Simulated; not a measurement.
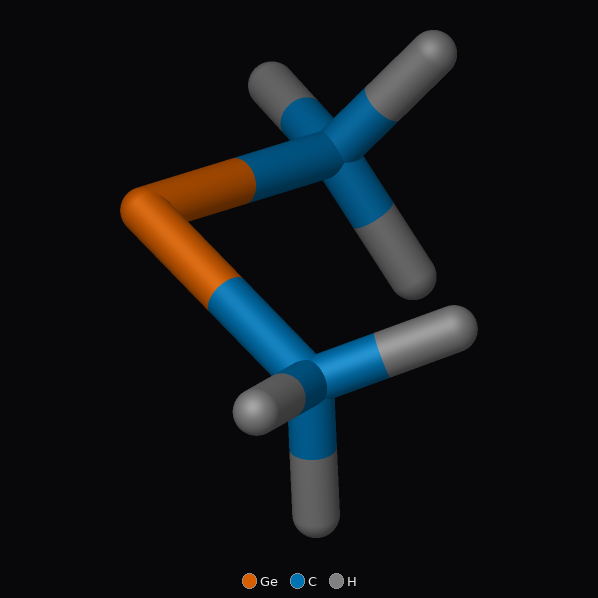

Computed geometry: PBE0-D4/def2-TZVP optimisation. Method: RKS PBE0-D4/def2-TZVP.

> Give the harmonic zero-point energy at this level.

184.7 kJ/mol.

> Give the dispersion correction at this level.

−12.4 kJ/mol.

> What is the dipole moment?

0.85 D.

Time and hardware: the PBE0-D4/def2-TZVP vibrational analysis behind this (9 atoms in its input) took 34 s (wall time) on 8 threads of Arm Neoverse V1. The host was shared with other jobs. The program was a development build.
